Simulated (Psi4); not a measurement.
**Single-point calculation, with input and output: CH$_{3}$ClF$_{2}$Si**

System: CH$_{3}$ClF$_{2}$Si, SMILES C[Si](F)(F)Cl.
Method: PBE0/def2-SVP, RKS (Psi4 1.11).

The geometry comes from this level: PBE0-D4/def2-TZVP.

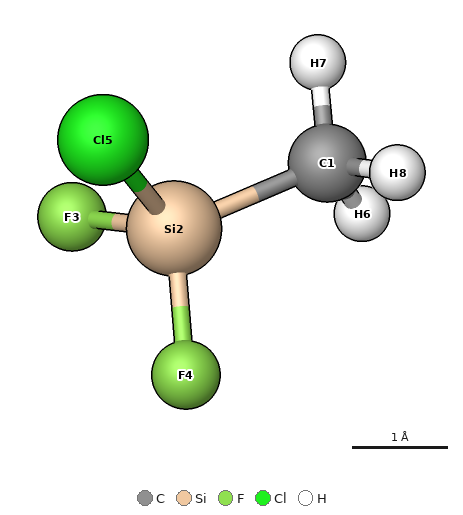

*The structure as given in the input (ball-and-stick view, seen at a tilt; atoms are numbered from 1 in the order of the input).*

Bond lengths as drawn: Cl–Si 2.03 Å, C–H 1.09 Å, C–Si 1.83 Å and F–Si 1.58 Å.

### The input (job.py)
```python
import psi4

psi4.set_memory('1600 MB')
psi4.set_num_threads(1)
psi4.core.set_output_file('output.dat', False)

geom = psi4.geometry("""
0 1
C     -0.808500    -0.299000     0.512200
Si     0.690600     0.151400    -0.439200
F      1.987000    -0.472300     0.219100
F      0.616200    -0.415600    -1.914200
Cl     0.963100     2.158500    -0.560900
H     -0.917100    -1.385400     0.549800
H     -0.740200     0.080400     1.533400
H     -1.698800     0.124800     0.044100
units angstrom
symmetry c1
""")

psi4.set_options(dict(basis='def2-SVP', scf_type='df', guess='huckel'))

E = psi4.energy("pbe0")
print(f'pbe0 energy: {E:.10f} Eh')
```

Run on 1 thread of Intel Xeon (Sapphire Rapids), 16 GiB of memory available, shared host.

Launch command:
```bash
python job.py
```

### Log
```
=> Loading Basis Set <=

    Name: DEF2-SVP
    Role: ORBITAL
    Keyword: BASIS

         ---------------------------------------------------------
                                   SCF
                              RKS Reference
                        1 Threads,   1525 MiB Core
         ---------------------------------------------------------

  ==> Geometry <==

    Molecular point group: c1
    Full point group: C1

    Geometry (in Angstrom), charge = 0, multiplicity = 1:

       Center              X                  Y                   Z               Mass
    ------------   -----------------  -----------------  -----------------  -----------------
         C           -1.579170733429    -0.799748732865     0.993507567973    12.000000000000
         SI          -0.080070733429    -0.349348732865     0.042107567973    27.976926534650
         F            1.216329266571    -0.973048732865     0.700407567973    18.998403162730
         F           -0.154470733429    -0.916348732865    -1.432892432027    18.998403162730
         CL           0.192429266571     1.657751267135    -0.079592432027    34.968852682000
         H           -1.687770733429    -1.886148732865     1.031107567973     1.007825032230
         H           -1.510870733429    -0.420348732865     2.014707567973     1.007825032230
         H           -2.469470733429    -0.375948732865     0.525407567973     1.007825032230

  Running in c1 symmetry.

  Rotational constants: A =      0.12511  B =      0.08022  C =      0.07680 [cm^-1]
  Rotational constants: A =   3750.73729  B =   2404.86574  C =   2302.36457 [MHz]
  Nuclear repulsion =  314.840916704480094

  Charge       = 0
  Multiplicity = 1
  Electrons    = 58
  Nalpha       = 29
  Nbeta        = 29

  ==> Algorithm <==

  SCF Algorithm Type is DF.
  DIIS enabled.
  MOM disabled.
  Fractional occupation disabled.
  Guess Type is HUCKEL.
  Energy threshold   = 1.00e-06
  Density threshold  = 1.00e-06
  Integral threshold = 1.00e-12

  ==> Primary Basis <==

  Basis Set: DEF2-SVP
    Blend: DEF2-SVP
    Number of shells: 43
    Number of basis functions: 93
    Number of Cartesian functions: 98
    Spherical Harmonics?: true
    Max angular momentum: 2

  ==> DFT Potential <==

   => LibXC <=

    Version 7.1.2

   => Composite Functional: PBE0 <=

    PBE0 Hyb-GGA Exchange-Correlation Functional

    Deriv               =              1
    GGA                 =           TRUE
    Meta                =          FALSE

    Exchange Hybrid     =           TRUE
    MP2 Hybrid          =          FALSE

   => Exchange Functionals <=

    0.7500   Perdew, Burke & Ernzerhof

   => Exact (HF) Exchange <=

    0.2500               HF

   => Correlation Functionals <=

    1.0000   Perdew, Burke & Ernzerhof

   => LibXC Density Thresholds  <==

    XC_HYB_GGA_XC_PBEH:  1.00E-15

   => Molecular Quadrature <=

    Radial Scheme          =       TREUTLER
    Pruning Scheme         =           NONE
    Nuclear Scheme         =       TREUTLER

    Blocking Scheme        =         OCTREE
    BS radius alpha        =              1
    Pruning alpha          =              1
    Radial Points          =             75
    Spherical Points       =            302
    Total Points           =         171653
    Total Blocks           =           1348
    Max Points             =            256
    Max Functions          =             90
    Weights Tolerance      =       1.00E-15

   => Loading Basis Set <=

    Name: (DEF2-SVP AUX)
    Role: JKFIT
    Keyword: DF_BASIS_SCF

  ==> Integral Setup <==

  DFHelper Memory: AOs need 0.038 GiB; user supplied 0.785 GiB.
  SCF_SUBTYPE=INCORE selected. In-core MEM_DF algorithm will be used.
  Using in-core AOs.

  ==> MemDFJK: Density-Fitted J/K Matrices <==

    J tasked:                   Yes
    K tasked:                   Yes
    wK tasked:                   No
    Memory [MiB]:               803
    Algorithm:                 Core
    Schwarz Cutoff:           1E-12
    Mask sparsity (%):       1.8268
    Fitting Condition:        1E-10

   => Auxiliary Basis Set <=

  Basis Set: (DEF2-SVP AUX)
    Blend: DEF2-UNIVERSAL-JKFIT
    Number of shells: 169
    Number of basis functions: 539
    Number of Cartesian functions: 645
    Spherical Harmonics?: true
    Max angular momentum: 4

  Cached 100.0% of DFT collocation blocks in 0.332 [GiB].

  Minimum eigenvalue in the overlap matrix is 1.0801313639E-02.
  Reciprocal condition number of the overlap matrix is 2.0685752748E-03.
    Using symmetric orthogonalization.

  ==> Pre-Iterations <==

   -------------------------------------------------------
    Irrep   Nso     Nmo     Nalpha   Nbeta   Ndocc  Nsocc
   -------------------------------------------------------
     A         93      93      29      29      29       0
   -------------------------------------------------------
    Total      93      93      29      29      29       0
   -------------------------------------------------------

  ==> Iterations <==

                           Total Energy        Delta E     RMS |[F,P]|

   @DF-RKS iter   1:  -987.58786130194812   -9.87588e+02   1.84698e-02 DIIS/ADIIS
   @DF-RKS iter   2:  -987.83764178389811   -2.49780e-01   1.37772e-02 DIIS/ADIIS
   @DF-RKS iter   3:  -988.42287603258546   -5.85234e-01   6.19726e-03 DIIS/ADIIS
   @DF-RKS iter   4:  -988.54504620854732   -1.22170e-01   1.32430e-03 DIIS/ADIIS
   @DF-RKS iter   5:  -988.54949850364994   -4.45230e-03   3.74968e-04 DIIS/ADIIS
   @DF-RKS iter   6:  -988.55002587915328   -5.27376e-04   6.67204e-05 DIIS
   @DF-RKS iter   7:  -988.55004405971886   -1.81806e-05   1.03277e-05 DIIS
   @DF-RKS iter   8:  -988.55004453970571   -4.79987e-07   1.46554e-06 DIIS
   @DF-RKS iter   9:  -988.55004454750804   -7.80233e-09   7.26606e-07 DIIS
  Energy and wave function converged.

  ==> Post-Iterations <==

   Electrons on quadrature grid:
      Ntotal   =   58.0001275793 ; deviation = 1.276e-04

    Orbital Energies [Eh]
    ---------------------

    Doubly Occupied:

       1A   -101.686574     2A    -66.350592     3A    -24.778731
       4A    -24.778665     5A    -10.248084     6A     -9.539971
       7A     -7.278567     8A     -7.272628     9A     -7.272554
      10A     -5.431901    11A     -3.771330    12A     -3.770908
      13A     -3.767088    14A     -1.226739    15A     -1.205722
      16A     -0.864172    17A     -0.746529    18A     -0.583587
      19A     -0.522989    20A     -0.501965    21A     -0.493662
      22A     -0.463404    23A     -0.451525    24A     -0.450030
      25A     -0.432578    26A     -0.432166    27A     -0.377759
      28A     -0.354674    29A     -0.349457

    Virtual:

      30A      0.050042    31A      0.072632    32A      0.080106
      33A      0.094400    34A      0.125764    35A      0.131241
      36A      0.177439    37A      0.203558    38A      0.351693
      39A      0.386838    40A      0.420533    41A      0.431742
      42A      0.433191    43A      0.496468    44A      0.557210
      45A      0.572566    46A      0.580907    47A      0.641352
      48A      0.662199    49A      0.664764    50A      0.678708
      51A      0.742162    52A      0.748680    53A      0.813798
      54A      0.814992    55A      0.854338    56A      0.854659
      57A      0.907438    58A      0.968786    59A      0.987676
      60A      0.990745    61A      1.204792    62A      1.211520
      63A      1.227388    64A      1.255164    65A      1.265770
      66A      1.312587    67A      1.353229    68A      1.404433
      69A      1.512843    70A      1.515071    71A      1.702119
      72A      1.745592    73A      1.746693    74A      1.803667
      75A      1.856849    76A      1.950701    77A      1.956995
      78A      2.231376    79A      2.425639    80A      2.428728
      81A      2.696440    82A      2.908888    83A      2.910004
      84A      3.041146    85A      3.053946    86A      3.060818
      87A      3.063411    88A      3.070637    89A      3.162186
      90A      3.187908    91A      3.286097    92A      3.509967
      93A      3.610114

    Final Occupation by Irrep:
              A
    DOCC [    29 ]
    NA   [    29 ]
    NB   [    29 ]

  @DF-RKS Final Energy:  -988.55004454750804

   => Energetics <=

    Nuclear Repulsion Energy =            314.8409167044800938
    One-Electron Energy =               -1995.0603065009745478
    Two-Electron Energy =                 749.3625492464395847
    DFT Exchange-Correlation Energy =     -57.6932039974532174
    Empirical Dispersion Energy =           0.0000000000000000
    VV10 Nonlocal Energy =                  0.0000000000000000
    Total Energy =                       -988.5500445475080369

Computation Completed

Properties will be evaluated at   0.000000,   0.000000,   0.000000 [a0]

Properties computed using the SCF density matrix

 Multipole Moments:

 ------------------------------------------------------------------------------------
     Multipole            Electronic (a.u.)      Nuclear  (a.u.)        Total (a.u.)
 ------------------------------------------------------------------------------------

 L = 1.  Multiply by 2.5417464519 to convert [e a0] to [Debye]
 Dipole X            :          5.7405776           -6.4932927           -0.7527152
 Dipole Y            :          2.0995067           -2.2575169           -0.1580102
 Dipole Z            :         -3.6334316            4.1126846            0.4792529
 Magnitude           :                                                    0.9062178

 ------------------------------------------------------------------------------------

	total time  =          4 seconds =       0.07 minutes
```

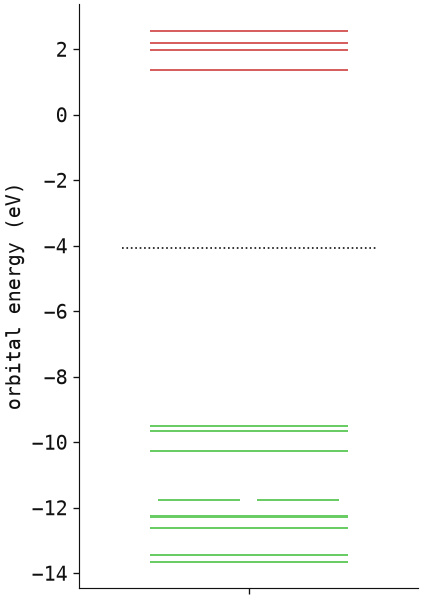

*Orbital energies near the frontier; the dotted line parts filled from empty levels, and levels within 0.02 eV of each other stand side by side.*

Highest filled −9.51 eV, lowest empty 1.36 eV, 10.87 eV apart.

### Summary

- outcome: converged
- total energy: −988.550045 hartree
- basis functions: 93
- HOMO: −9.51 eV
- LUMO: 1.36 eV
- dipole moment: 2.30 D
- wall time: 5.4 s
- peak memory: 0.59 GiB
